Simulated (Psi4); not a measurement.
# H2MgO2 (Mg(OH)2): HSE06/def2-TZVP

What is the energy change on altering one bond length of H2MgO2 (Mg(OH)2) at HSE06/def2-TZVP? 

The results are computed with Psi4 1.11.

## Step 1: Starting point

H2MgO2: 5 atoms, total charge 0, spin state singlet. SMILES: `[OH][Mg][OH]`. The shape comes from GFN1-xTB, which is rough for such elements, and wasn't checked as a minimum.

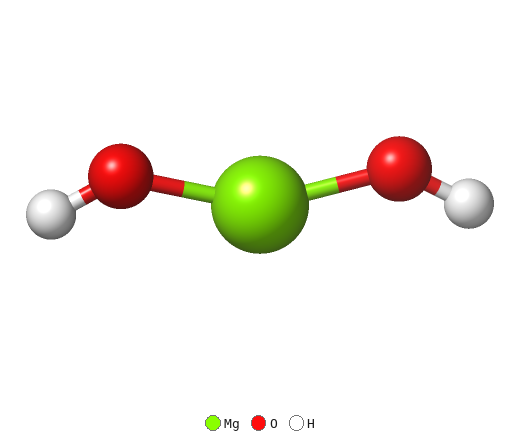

The structure, seen from a chosen angle (magnesium green, oxygen red, hydrogen white).

## Step 2: Energy and forces at HSE06/def2-TZVP

h2mgo2.json reads:

```json
{
  "schema_name": "qcschema_input",
  "schema_version": 1,
  "molecule": {
    "schema_name": "qcschema_molecule",
    "schema_version": 2,
    "symbols": ["Mg", "O", "H", "O", "H"],
    "geometry": [-0.23995742, -0.11644492, 0.00187083, 0.10206411, 1.00078006, 3.03584502, -0.83943524, 0.99271093, 4.57355296, 0.78973544, -0.54541275, -3.05209666, 0.18759311, -1.33163331, -4.55917215],
    "molecular_charge": 0,
    "molecular_multiplicity": 1,
    "fix_symmetry": "c1"
  },
  "driver": "gradient",
  "model": {
    "method": "hse06",
    "basis": "def2-TZVP"
  },
  "keywords": {
    "puream": true,
    "e_convergence": 1e-09,
    "d_convergence": 1e-08,
    "scf_type": "pk",
    "dft_radial_points": 99,
    "dft_spherical_points": 590,
    "scf_properties": ["DIPOLE", "MAYER_INDICES", "QUADRUPOLE"]
  }
}
```

Run with:

```console
$ psi4 --qcschema h2mgo2.json -n 1 --memory 1600MB
```

stdout:

```text
Psi4 1.11 release

  ==> Input QCSchema <==

[... 24 lines left out ...]
                   'keywords': {'d_convergence': 1e-08,
[... 8 lines left out ...]
                   'protocols': {'error_correction': {'default_policy': True, 'policies': None},
[... 172 lines left out ...]
                        Total Energy        Delta E     RMS |[F,P]|
[... 5 lines left out ...]
   @RKS iter   4:  -351.63192652471207   -7.11391e-03   5.06353e-04 DIIS/ADIIS
[... 4 lines left out ...]
   @RKS iter   9:  -351.63275410890776   -4.56481e-08   6.33276e-07 DIIS
[... 35 lines left out ...]
  @RKS Final Energy:  -351.63275410490030
[... 7 lines left out ...]
    Empirical Dispersion Energy =           0.0000000000000000
[... 18 lines left out ...]
 Dipole Z            :          0.0107518            0.0105820            0.0213338
[... 109 lines left out ...]
    XC_HYB_GGA_XC_HSE06:  1.00E-15

   => Molecular Quadrature <=

    Radial Scheme          =       TREUTLER
    Pruning Scheme         =           NONE
    Nuclear Scheme         =       TREUTLER

    Blocking Scheme        =         OCTREE
    BS radius alpha        =              1
    Pruning alpha          =              1
    Radial Points          =             99
    Spherical Points       =            590
    Total Points           =         280598
    Total Blocks           =           2147
    Max Points             =            256
    Max Functions          =            104
    Weights Tolerance      =       1.00E-15

  -Total Gradient:
     Atom            X                  Y                   Z
    ------   -----------------  -----------------  -----------------
       1        0.001625870202     0.000766976885    -0.000111607079
       2        0.007707528048    -0.006834909975    -0.034698397837
       3       -0.004714443975    -0.002123851876     0.001010591074
       4       -0.000055060568     0.010842237698     0.034685130598
       5       -0.004574435726    -0.002655323098    -0.000885569084

	total time  =          7 seconds =       0.12 minutes

    Psi4 run time: 0:00:23.53
```

The result, in JSON:

```text
{
 "driver": "gradient",
 "model": {
  "method": "hse06",
  "basis": "def2-TZVP"
 },
 "success": true,
 "return_result": [0.0016258702020518073, 0.0007669768846587238, -0.00011160707940240783, 0.007707528048427004, -0.006834909975057712, -0.03469839783652057, -0.0047144439753694645, -0.0021238518762401832, 0.0010105910741041169, -5.506056811867277e-05, 0.010842237697575946, 0.0346851305976936, -0.004574435726287768, -0.0026553230978662856, -0.0008855690836926944],
 "properties": {
  "calcinfo_nbasis": 106,
  "calcinfo_nmo": 106,
  "calcinfo_nalpha": 15,
  "calcinfo_nbeta": 15,
  "calcinfo_natom": 5,
  "nuclear_repulsion_energy": 85.23725213242679,
  "return_energy": -351.6327541049003,
  "return_gradient": [0.0016258702020518073, 0.0007669768846587238, -0.00011160707940240783, 0.007707528048427004, -0.006834909975057712, -0.03469839783652057, -0.0047144439753694645, -0.0021238518762401832, 0.0010105910741041169, -5.506056811867277e-05, 0.010842237697575946, 0.0346851305976936, -0.004574435726287768, -0.0026553230978662856, -0.0008855690836926944],
  "scf_one_electron_energy": -659.4560284406659,
  "scf_two_electron_energy": 249.07363367198312,
  "scf_xc_energy": -26.487611468644246,
  "scf_dipole_moment": [-1.2812492022512858, -0.6486132648109995, 0.021333845628225045],
  "scf_total_energy": -351.6327541049003,
  "scf_total_gradient": [0.0016258702020518073, 0.0007669768846587238, -0.00011160707940240783, 0.007707528048427004, -0.006834909975057712, -0.03469839783652057, -0.0047144439753694645, -0.0021238518762401832, 0.0010105910741041169, -5.506056811867277e-05, 0.010842237697575946, 0.0346851305976936, -0.004574435726287768, -0.0026553230978662856, -0.0008855690836926944],
  "scf_iterations": 11
 }
}
```

Wall time 24 s (1 thread of Intel Xeon 6975P-C (Granite Rapids), shared host); peak memory 0.74 GiB.

## Step 3: The distorted shape: the energy at HSE06/def2-TZVP

job.inp reads:

```
memory 1600 MB

molecule molecule1 {
  0 1
  Mg     0.88983613    -0.10676197    -1.84336925
  O      1.23185766     1.01046302     1.19060494
  H     -0.83943524     0.99271093     4.57355296
  O      1.91952900    -0.53572980    -4.89733675
  H      1.31738666    -1.32195035    -6.40441223
  units bohr
  symmetry c1
  no_reorient
  no_com
}

set {
  basis def2-TZVP
  reference rks
  puream true
  e_convergence 1e-09
  d_convergence 1e-08
  scf_type pk
  dft_radial_points 99
  dft_spherical_points 590
}

energy_value, wavefunction = energy("hse06", return_wfn=True)
print_variables()
```

Run with:

```console
$ psi4 -i job.inp -o job.out -n 1
```

job.out:

```text
Psi4 1.11 release

  Memory set to   1.490 GiB by Python driver.

   => Loading Basis Set <=

    Name: DEF2-TZVP
    Role: ORBITAL
    Keyword: BASIS

         ---------------------------------------------------------
                                   SCF
                              RKS Reference
                        1 Threads,   1525 MiB Core
         ---------------------------------------------------------

  ==> Geometry <==

    Molecular point group: c1
    Full point group: C1

    Geometry (in Bohr), charge = 0, multiplicity = 1:

[... 147 lines left out ...]
   @RKS iter   1:  -350.52670131209840   -5.78710e-02   1.32207e-02 DIIS/ADIIS
[... 4 lines left out ...]
   @RKS iter   6:  -351.37024412937370    6.13540e-03   2.20692e-03 DIIS/ADIIS
[... 4 lines left out ...]
   @RKS iter  11:  -351.41555250723326   -1.23223e-05   1.08055e-05 DIIS
[... 4 lines left out ...]
  Energy and wave function converged.
[... 38 lines left out ...]
    Two-Electron Energy =                 245.6498725847260403
[... 18 lines left out ...]
 Dipole X            :        -37.6694024           36.3670783           -1.3023241
[... 26 lines left out ...]
  "SCF TOTAL ENERGY"            =>    -351.415553328710
[... 5 lines left out ...]
  Array Variable Map:
  ----------------------------------------------------------------------------
  "CURRENT DIPOLE"              =>      -1.302324145408 ... 0.085112679428 1 by 3
  "SCF DIPOLE"                  =>      -1.302324145408 ... 0.085112679428 1 by 3
  "SCF TOTAL ENERGIES"          =>    -350.468830275921 ... -351.415553328710 1 by 16

    Psi4 run time: 0:00:22.45
```

Wall time 23 s (1 thread of Intel Xeon 6975P-C (Granite Rapids), shared host); peak memory 0.73 GiB.

## Step 4: Results

At HSE06/def2-TZVP:

```
                                                         quantity          value
                                        first shape: total energy  -351.63275 Eh
                                       first shape: dipole moment         3.65 D
                                         first shape: HOMO energy       -7.54 eV
                                         first shape: LUMO energy       -1.65 eV
                                       first shape: HOMO–LUMO gap        5.89 eV
                            first shape: largest force on an atom     1.869 eV/Å
                                    distorted shape: total energy  -351.41555 Eh
                                   distorted shape: dipole moment         3.69 D
                                     distorted shape: HOMO energy       -7.44 eV
                                     distorted shape: LUMO energy       -4.95 eV
                                   distorted shape: HOMO–LUMO gap        2.49 eV
energy change with the O2–H3 bond stretched from 0.954 to 2.099 Å       5.910 eV
```

**Reading.** One bond (distorted shape) is far stretched, which a spin-restricted single reference describes badly; a broken-symmetry solution may lie lower. With the O2–H3 bond stretched from 0.954 to 2.099 Å the energy rises by 5.91 eV (136 kcal/mol). The first shape isn't relaxed at this level, so the change isn't measured from a minimum. A restricted reference can't describe the breaking bond well at this length. The largest force (first shape) is 1.87 eV/Å: the shape isn't a stationary point for this species at this level.
